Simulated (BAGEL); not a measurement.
# SiN2H5OF (SMILES N[Si](N)(O)F) at PBE0/cc-pVDZ (density fitting with cc-pvqz-jkfit)

Aim: the energy change on altering one bond length of SiN2H5OF at PBE0/cc-pVDZ (density fitting with cc-pvqz-jkfit), from 2 runs. 

The results are computed with BAGEL 1.2.2.

## 1. The system as given

The species is SiN2H5OF (10 atoms), meant as a singlet with charge 0. SMILES: `N[Si](N)(O)F`. The coordinates come from a PBE0-D4/def2-TZVP relaxation. This is one conformer, not always the lowest.

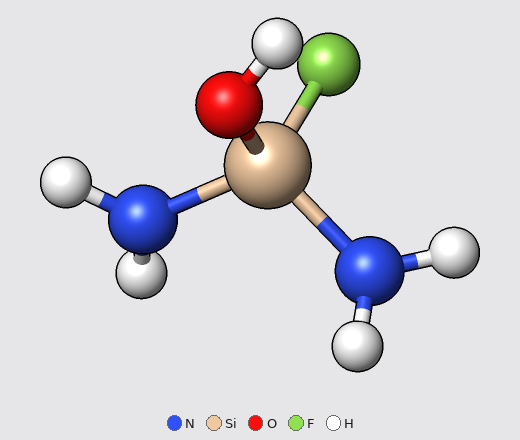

Viewed from a chosen angle; nitrogen blue, silicon light orange, oxygen red, fluorine green, hydrogen white.

## 2. A single-point energy at PBE0/cc-pVDZ (density fitting with cc-pvqz-jkfit)

input.json

```json
{ "bagel": [

{
  "title": "molecule",
  "basis": "cc-pvdz.json",
  "df_basis": "cc-pvqz-jkfit",
  "angstrom": "true",
  "geometry": [
    { "atom": "N", "xyz": [      -0.415800,       1.495400,      -0.024800 ] },
    { "atom": "Si", "xyz": [       0.063400,      -0.096400,      -0.298300 ] },
    { "atom": "N", "xyz": [      -0.488700,      -1.065100,       0.977800 ] },
    { "atom": "O", "xyz": [       1.671000,       0.022600,      -0.585100 ] },
    { "atom": "F", "xyz": [      -0.553900,      -0.827100,      -1.586600 ] },
    { "atom": "H", "xyz": [      -1.328300,       1.723100,       0.327300 ] },
    { "atom": "H", "xyz": [       0.046600,       2.272000,      -0.464100 ] },
    { "atom": "H", "xyz": [      -0.741200,      -2.027100,       0.831100 ] },
    { "atom": "H", "xyz": [      -0.238900,      -0.873700,       1.932500 ] },
    { "atom": "H", "xyz": [       2.068800,      -0.674900,      -1.106900 ] }
  ]
},

{
  "title": "ks",
  "xc_func": "pbe0"
},

{
  "title": "print",
  "file": "orbitals.molden",
  "orbitals": "true"
}

]}
```

The basis set cc-pVDZ is read from a file made from the Basis Set Exchange's data (not shown).

On the command line:

```
BAGEL_NUM_THREADS=1 BAGEL input.json > input.out
```

Standard output:

```text
* using 1 threads per process

  ===============================================================
  ===============================================================

  *** Geometry ***

  { "atom" : "N", "xyz" : [     -0.785748,      2.825896,     -0.046865 ] },
  { "atom" : "Si", "xyz" : [      0.119809,     -0.182170,     -0.563705 ] },
  { "atom" : "N", "xyz" : [     -0.923509,     -2.012747,      1.847774 ] },
  { "atom" : "O", "xyz" : [      3.157732,      0.042708,     -1.105679 ] },
  { "atom" : "F", "xyz" : [     -1.046719,     -1.562992,     -2.998239 ] },
  { "atom" : "H", "xyz" : [     -2.510123,      3.256187,      0.618507 ] },
  { "atom" : "H", "xyz" : [      0.088061,      4.293458,     -0.877022 ] },
  { "atom" : "H", "xyz" : [     -1.400665,     -3.830664,      1.570551 ] },
  { "atom" : "H", "xyz" : [     -0.451456,     -1.651054,      3.651896 ] },
  { "atom" : "H", "xyz" : [      3.909465,     -1.275376,     -2.091738 ] },

  Number of auxiliary basis functions:      827

  Since a DF basis is specified, we compute 2- and 3-index integrals:
    o Being stored without compression. Storage requirement is 0.065 GB

  Number of basis functions:       99
  Number of electrons      :       50

    * METHOD: MOLECULE                             1.13

  *** Kohn-Sham DFT ***

    * Removing 19597 points whose weight is below 1.00e-10
    * Grid points: 129463

  === Nuclear Repulsion ===
   266.0847175241

       - DIIS with orbital gradients will be used.

  === KS iteration (pbe0 / cc-pvdz.json) ===
      0       -541.98867434          0.10656464           1.09
      1       -503.72961178          0.15975606           1.01
      2       -499.73036144          0.17945853           0.99
      3       -569.84300526          0.08834611           1.00
      4       -573.70296495          0.04244006           0.95
      5       -575.94613543          0.03226339           0.89
      6       -576.77421271          0.00777787           0.92
      7       -576.78972027          0.00592763           0.89
      8       -576.81970766          0.00194992           0.95
      9       -576.82219497          0.00081673           0.95
     10       -576.82276653          0.00021268           0.90
     11       -576.82279503          0.00008536           0.91
     12       -576.82280046          0.00001927           0.90
     13       -576.82280065          0.00001069           0.94
     14       -576.82280076          0.00000142           0.80
     15       -576.82280076          0.00000139           0.83
     16       -576.82280076          0.00000009           0.82
     17       -576.82280076          0.00000004           0.84
     18       -576.82280076          0.00000001           0.92
     19       -576.82280076          0.00000000           0.85
    * SCF iteration converged.

    * Permanent dipole moment:
           (   -0.004007,     0.094832,    -0.469607) a.u.

    * METHOD: KS                                  19.89

    * METHOD: PRINT                                0.06

  ===============================================================
```

Wall time 22 s (1 thread of AMD EPYC 7R43 (Zen 3), shared host); peak memory 0.62 GiB.

## 3. The distorted shape at the same level

calc.json

```json
{ "bagel": [

{
  "title": "molecule",
  "basis": "cc-pvdz.json",
  "df_basis": "cc-pvqz-jkfit",
  "angstrom": true,
  "geometry": [
    { "atom": "N", "xyz": [   -0.893180,    2.332434,    0.601386 ] },
    { "atom": "Si", "xyz": [   -0.413980,    0.740634,    0.327886 ] },
    { "atom": "N", "xyz": [   -0.966080,   -0.228066,    1.603986 ] },
    { "atom": "O", "xyz": [    1.193620,    0.859634,    0.041086 ] },
    { "atom": "F", "xyz": [   -1.031280,    0.009934,   -0.960414 ] },
    { "atom": "H", "xyz": [   -1.805680,    2.560134,    0.953486 ] },
    { "atom": "H", "xyz": [   -0.430780,    3.109034,    0.162086 ] },
    { "atom": "H", "xyz": [   -1.218580,   -1.190066,    1.457286 ] },
    { "atom": "H", "xyz": [   -0.716280,   -0.036666,    2.558686 ] },
    { "atom": "H", "xyz": [    2.068800,   -0.674900,   -1.106900 ] }
  ]
},
{
  "title": "ks",
  "xc_func": "pbe0"
},
{
  "title": "print",
  "file": "orbitals.molden",
  "orbitals": true
}

]}
```

The basis set cc-pVDZ is read from a file made from the Basis Set Exchange's data (not shown).

On the command line:

```
BAGEL_NUM_THREADS=1 BAGEL calc.json > calc.out
```

Standard output:

```text
* using 1 threads per process

  ===============================================================
  ===============================================================

  *** Geometry ***

  { "atom" : "N", "xyz" : [     -1.687866,      4.407661,      1.136455 ] },
  { "atom" : "Si", "xyz" : [     -0.782309,      1.399595,      0.619615 ] },
  { "atom" : "N", "xyz" : [     -1.825627,     -0.430982,      3.031094 ] },
  { "atom" : "O", "xyz" : [      2.255615,      1.624473,      0.077641 ] },
  { "atom" : "F", "xyz" : [     -1.948837,      0.018773,     -1.814919 ] },
  { "atom" : "H", "xyz" : [     -3.412241,      4.837952,      1.801827 ] },
  { "atom" : "H", "xyz" : [     -0.814056,      5.875223,      0.306298 ] },
  { "atom" : "H", "xyz" : [     -2.302782,     -2.248899,      2.753871 ] },
  { "atom" : "H", "xyz" : [     -1.353573,     -0.069289,      4.835216 ] },
  { "atom" : "H", "xyz" : [      3.909465,     -1.275376,     -2.091738 ] },

  Number of auxiliary basis functions:      827

  Since a DF basis is specified, we compute 2- and 3-index integrals:
    o Being stored without compression. Storage requirement is 0.065 GB

  Number of basis functions:       99
  Number of electrons      :       50

    * METHOD: MOLECULE                             1.05

  *** Kohn-Sham DFT ***

    * Removing 18652 points whose weight is below 1.00e-10
    * Grid points: 130408

  === Nuclear Repulsion ===
   261.8324616355

       - DIIS with orbital gradients will be used.

  === KS iteration (pbe0 / cc-pvdz.json) ===
      0       -541.60351472          0.10336177           1.03
      1       -511.26133041          0.15922394           1.04
      2       -500.68246444          0.17498343           0.88
      3       -570.99774954          0.07776907           0.79
      4       -571.81747746          0.07163986           0.80
      5       -576.28966902          0.01557274           0.74
      6       -575.22863740          0.02853848           0.84
      7       -576.44918148          0.01389915           0.79
      8       -576.53667990          0.00783334           1.06
      9       -576.60269607          0.00367789           1.32
[... 16 lines of this table left out ...]
     26       -576.61695086          0.00000004           1.04
     27       -576.61695086          0.00000003           1.39
     28       -576.61695086          0.00000003           1.37
     29       -576.61695086          0.00000001           1.40
    * SCF iteration converged.

    * Permanent dipole moment:
           (    0.058609,     0.118019,    -0.412538) a.u.

    * METHOD: KS                                  35.43

    * METHOD: PRINT                                0.07

  ===============================================================
```

Run time: 37 s. Hardware: 1 thread of AMD EPYC 7R43 (Zen 3), shared host; peak memory 0.62 GiB.

## 4. Results

At PBE0/cc-pVDZ (density fitting with cc-pvqz-jkfit):

| quantity | value |
| --- | --- |
| first shape: total energy | -576.82280 Eh |
| first shape: dipole moment | 1.22 D |
| first shape: HOMO energy | -7.30 eV |
| first shape: LUMO energy | 1.52 eV |
| first shape: HOMO–LUMO gap | 8.82 eV |
| distorted shape: total energy | -576.61695 Eh |
| distorted shape: dipole moment | 1.10 D |
| distorted shape: HOMO energy | -7.17 eV |
| distorted shape: LUMO energy | -4.87 eV |
| distorted shape: HOMO–LUMO gap | 2.29 eV |
| energy change with the O4–H10 bond stretched from 0.958 to 2.107 Å | 5.601 eV |

What this shows: One bond (distorted shape) is far stretched, which a spin-restricted single reference describes badly; a broken-symmetry solution may lie lower. With the O4–H10 bond stretched from 0.958 to 2.107 Å the energy rises by 5.60 eV (129 kcal/mol). The first shape isn't relaxed at this level, so the change isn't measured from a minimum. A restricted reference can't describe the breaking bond well at this length.
